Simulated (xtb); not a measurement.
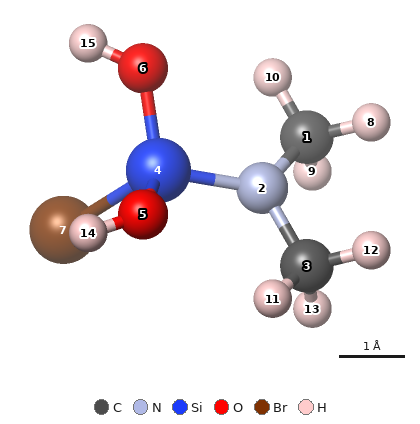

The structure as given in the input (ball-and-stick view, seen at a tilt; atoms are numbered from 1 in the order of the input). Bond lengths as drawn: Br–Si 2.24 Å, C–H 1.09 to 1.10 Å, C–N 1.44 Å, H–O 0.95 Å, N–Si 1.70 Å and O–Si 1.62 Å.

# C₂H₈BrNO₂Si: frequency calculation (part 1 of 2)

System: C₂H₈BrNO₂Si, SMILES CN(C)[Si](O)(O)Br.
Method: GFN2-xTB (xtb 6.7.1).

The geometry was optimised with GFN2-xTB.

**The program's output**
```
* xtb version 6.7.1
   ID    Z sym.   atoms
    1    6 C      1, 3
    2    7 N      2
    3   14 Si     4
    4    8 O      5, 6
    5   35 Br     7
    6    1 H      8-15

           -------------------------------------------------
          |                Calculation Setup                |
           -------------------------------------------------

          program call               : xtb struc.xyz --hess --gfn 2 --input input.inp -u 0 --parallel 1
          coordinate file            : struc.xyz
          omp threads                :                     1

           -------------------------------------------------
          |                 G F N 2 - x T B                 |
           -------------------------------------------------

      * Hamiltonian:
        H0-scaling (s, p, d)           1.850000    2.230000    2.230000
        zeta-weighting                 0.500000
      * Dispersion:
        s8                             2.700000
        a1                             0.520000
        a2                             5.000000
        s9                             5.000000
      * Repulsion:
        kExp                           1.500000    1.000000
        rExp                           1.000000
      * Coulomb:
        alpha                          2.000000
        third order                    shell-resolved
        anisotropic                    true
        a3                             3.000000
        a5                             4.000000
        cn-shift                       1.200000
        cn-exp                         4.000000
        max-rad                        5.000000

          ...................................................
          :                      SETUP                      :
          :.................................................:
          :  # basis functions                  48          :
          :  # atomic orbitals                  46          :
          :  # shells                           24          :
          :  # electrons                        44          :
          :  max. iterations                   250          :
          :  Hamiltonian                  GFN2-xTB          :
          :  restarted?                      false          :
          :  GBSA solvation                  false          :
          :  PC potential                    false          :
          :  electronic temp.          300.0000000     K    :
          :  accuracy                    1.0000000          :
          :  -> integral cutoff          0.2500000E+02      :
          :  -> integral neglect         0.1000000E-07      :
          :  -> SCF convergence          0.1000000E-05 Eh   :
          :  -> wf. convergence          0.1000000E-03 e    :
          :  Broyden damping             0.4000000          :
          :  net charge                          0          :
          :  unpaired electrons                  0          :
          ...................................................

 iter      E             dE          RMSdq      gap      omega  full diag
   1    -25.5369264 -0.255369E+02  0.522E+00    6.86       0.0  T
   2    -25.5927215 -0.557950E-01  0.320E+00    6.65       1.0  T
   3    -25.5949153 -0.219381E-02  0.172E+00    6.85       1.0  T
   4    -25.5939023  0.101295E-02  0.147E+00    6.10       1.0  T
   5    -25.6072445 -0.133422E-01  0.774E-01    6.40       1.0  T
   6    -25.6080764 -0.831830E-03  0.378E-01    6.37       1.0  T
   7    -25.6084211 -0.344701E-03  0.170E-01    6.31       1.0  T
   8    -25.6085416 -0.120492E-03  0.651E-02    6.31       1.0  T
   9    -25.6085495 -0.795589E-05  0.189E-02    6.30       1.4  T
  10    -25.6085505 -0.962224E-06  0.869E-03    6.30       3.0  T
  11    -25.6085506 -0.104750E-06  0.467E-03    6.30       5.5  T
  12    -25.6085506 -0.552803E-07  0.166E-03    6.30      15.6  T
  13    -25.6085506 -0.544400E-08  0.641E-04    6.30      40.3  T
  14    -25.6085506  0.207174E-08  0.553E-04    6.30      46.7  T

   *** convergence criteria satisfied after 14 iterations ***

         #    Occupation            Energy/Eh            Energy/eV
      -------------------------------------------------------------
         1        2.0000           -0.8475321             -23.0625
       ...           ...                  ...                  ...
        16        2.0000           -0.4804421             -13.0735
        17        2.0000           -0.4637619             -12.6196
        18        2.0000           -0.4636058             -12.6154
        19        2.0000           -0.4444498             -12.0941
        20        2.0000           -0.4182153             -11.3802
        21        2.0000           -0.4164819             -11.3330
        22        2.0000           -0.3715725             -10.1110 (HOMO)
        23                         -0.1400994              -3.8123 (LUMO)
        24                         -0.1178139              -3.2059
        25                         -0.1095660              -2.9814
        26                         -0.0751434              -2.0448
        27                          0.0330401               0.8991
       ...                                ...                  ...
        46                          0.9448001              25.7093
      -------------------------------------------------------------
                  HL-Gap            0.2314732 Eh            6.2987 eV
             Fermi-level           -0.2558360 Eh           -6.9617 eV

 SCC (total)                   0 d,  0 h,  0 min,  0.150 sec
 SCC setup                      ...        0 min,  0.000 sec (  0.141%)
 Dispersion                     ...        0 min,  0.000 sec (  0.116%)
 classical contributions        ...        0 min,  0.000 sec (  0.034%)
 integral evaluation            ...        0 min,  0.025 sec ( 16.480%)
 iterations                     ...        0 min,  0.084 sec ( 56.252%)
 molecular gradient             ...        0 min,  0.040 sec ( 26.760%)
 printout                       ...        0 min,  0.000 sec (  0.191%)

         :::::::::::::::::::::::::::::::::::::::::::::::::::::
         ::                     SUMMARY                     ::
         :::::::::::::::::::::::::::::::::::::::::::::::::::::
         :: total energy             -25.392863081856 Eh    ::
         :: gradient norm              0.000143605810 Eh/a0 ::
         :: HOMO-LUMO gap              6.298705570952 eV    ::
         ::.................................................::
         :: SCC energy               -25.608502175071 Eh    ::
         :: -> isotropic ES            0.081214167222 Eh    ::
         :: -> anisotropic ES         -0.002936792737 Eh    ::
         :: -> anisotropic XC         -0.015421422060 Eh    ::
         :: -> dispersion             -0.011915106161 Eh    ::
         :: repulsion energy           0.215639093215 Eh    ::
         :: add. restraining           0.000000000000 Eh    ::
         :: total charge              -0.000000000000 e     ::
         :::::::::::::::::::::::::::::::::::::::::::::::::::::

           -------------------------------------------------
          |                Numerical Hessian                |
           -------------------------------------------------
step length          :   0.00500
SCC accuracy         :  10.00000
Hessian scale factor :   1.00000
frozen atoms in %    :   0.00000    0
RMS gradient         :   0.00014
estimated CPU  time      0.03 min

writing file <hessian>.

 projected vibrational frequencies (cm⁻¹)
eigval :       -0.00    -0.00     0.00     0.00     0.00     0.00
eigval :      -66.02    54.28    86.02   145.38   174.65   186.71
eigval :      197.47   205.81   227.69   259.90   263.04   349.47
eigval :      369.93   420.61   706.43   771.51   809.96   886.93
eigval :      975.87  1062.56  1064.61  1096.42  1128.85  1216.09
eigval :     1343.17  1420.74  1429.15  1477.11  1485.54  1494.75
eigval :     1506.59  2906.96  2908.58  2955.35  2958.91  3053.61
eigval :     3054.00  3669.36  3675.11
           -------------------------------------------------
          |                Property Printout                |
           -------------------------------------------------

    * Orbital Energies and Occupations

         #    Occupation            Energy/Eh            Energy/eV
      -------------------------------------------------------------
         1        2.0000           -0.8475324             -23.0625
       ...           ...                  ...                  ...
        10        2.0000           -0.5347158             -14.5504
        11        2.0000           -0.5220505             -14.2057
        12        2.0000           -0.5210686             -14.1790
        13        2.0000           -0.5113434             -13.9144
        14        2.0000           -0.5037770             -13.7085
        15        2.0000           -0.4859675             -13.2238
        16        2.0000           -0.4804422             -13.0735
        17        2.0000           -0.4637620             -12.6196
        18        2.0000           -0.4636053             -12.6153
        19        2.0000           -0.4444494             -12.0941
        20        2.0000           -0.4182167             -11.3803
        21        2.0000           -0.4164833             -11.3331
        22        2.0000           -0.3715740             -10.1110 (HOMO)
        23                         -0.1400948              -3.8122 (LUMO)
        24                         -0.1178086              -3.2057
        25                         -0.1095597              -2.9813
        26                         -0.0751424              -2.0447
        27                          0.0330408               0.8991
        28                          0.0466723               1.2700
        29                          0.0477664               1.2998
        30                          0.0537147               1.4617
        31                          0.0826008               2.2477
        32                          0.1142893               3.1100
        33                          0.1213043               3.3009
       ...                                ...                  ...
        46                          0.9448030              25.7094
      -------------------------------------------------------------
                  HL-Gap            0.2314792 Eh            6.2989 eV
             Fermi-level           -0.2558344 Eh           -6.9616 eV

     #   Z          covCN         q      C6AA      α(0)
     1   6 C        3.741    -0.027    21.133     6.559
     2   7 N        2.637    -0.235    26.152     7.595
     3   6 C        3.741    -0.027    21.133     6.559
     4  14 Si       3.285     0.656   117.964    22.165
     5   8 O        1.576    -0.479    22.503     6.401
     6   8 O        1.576    -0.480    22.507     6.402
     7  35 Br       0.828    -0.253   191.835    22.331
     8   1 H        0.924     0.035     2.511     2.478
     9   1 H        0.924     0.029     2.608     2.525
    10   1 H        0.925     0.042     2.417     2.431
    11   1 H        0.925     0.043     2.415     2.430
    12   1 H        0.924     0.035     2.511     2.478
    13   1 H        0.924     0.029     2.608     2.525
    14   1 H        0.809     0.315     0.676     1.291
    15   1 H        0.809     0.316     0.675     1.290

 Mol. C6AA /au·bohr⁶  :       3496.155859
 Mol. C8AA /au·bohr⁸  :     124840.686786
 Mol. α(0) /au        :         95.459678

Wiberg/Mayer (AO) data.
largest (>0.10) Wiberg bond orders for each atom

 ---------------------------------------------------------------------------
     #   Z sym  total        # sym  WBO       # sym  WBO       # sym  WBO
 ---------------------------------------------------------------------------
     1   6 C    3.980 --     2 N    1.033    10 H    0.991     9 H    0.979
                             8 H    0.978
     2   7 N    3.338 --     4 Si   1.096     1 C    1.033     3 C    1.033
     3   6 C    3.980 --     2 N    1.033    11 H    0.991    13 H    0.979
                            12 H    0.978
Molecule has the following symmetry elements: (sigma)
It seems to be the Cs point group
     4  14 Si   4.311 --     5 O    1.139     6 O    1.139     2 N    1.096
                             7 Br   0.929
     5   8 O    2.168 --     4 Si   1.139    14 H    0.882
     6   8 O    2.168 --     4 Si   1.139    15 H    0.882
     7  35 Br   1.094 --     4 Si   0.929
     8   1 H    0.999 --     1 C    0.978
     9   1 H    0.999 --     1 C    0.979
    10   1 H    0.998 --     1 C    0.991
    11   1 H    0.998 --     3 C    0.991
    12   1 H    0.999 --     3 C    0.978
    13   1 H    0.999 --     3 C    0.979
    14   1 H    0.900 --     5 O    0.882
    15   1 H    0.900 --     6 O    0.882
```

The xtb run behind this (15 atoms in its input) took 3.7 s (wall time) on one thread of Intel Xeon at 2.5 GHz (Skylake/Cascade Lake). Launch command: `xtb struc.xyz --hess --gfn 2 --input input.inp -u 0 --parallel 1 > xtb.out`. The host was shared with other jobs.
